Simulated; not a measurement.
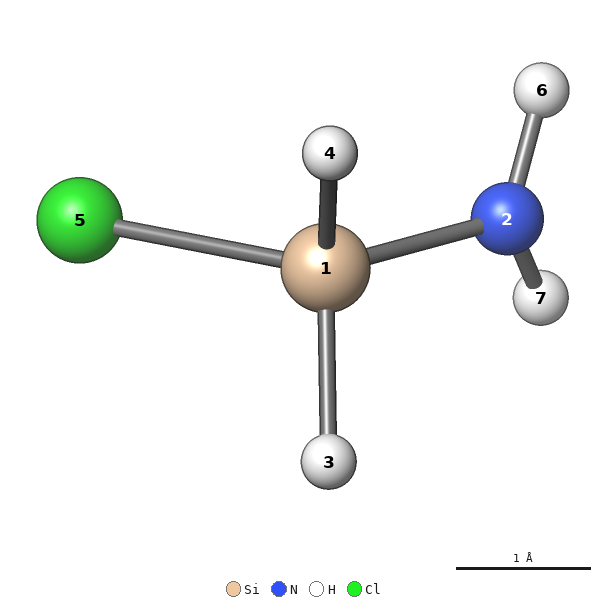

The view is orthographic, and the bar gives the scale. Computed geometry: PBE0-D4/def2-TZVP optimisation.

Write Cartesian coordinates in Å in the frame of the picture: x to the right, y up, z towards the viewer, origin at the mean of the atomic positions.

```xyz
7
ClH4NSi
Si  -0.40  -0.18   0.46
N    0.96   0.19  -0.50
H   -0.38  -1.62   0.77
H   -0.37   0.68   1.66
Cl  -2.23   0.18  -0.44
H    1.21   1.15  -0.67
H    1.21  -0.40  -1.28
```

Run time: a run of the PBE0-D4/def2-TZVP relaxation behind this (7 atoms in its input) took 6 s of wall time on 4 threads of Arm Neoverse V2. The host was shared with other jobs. The program was a development build.
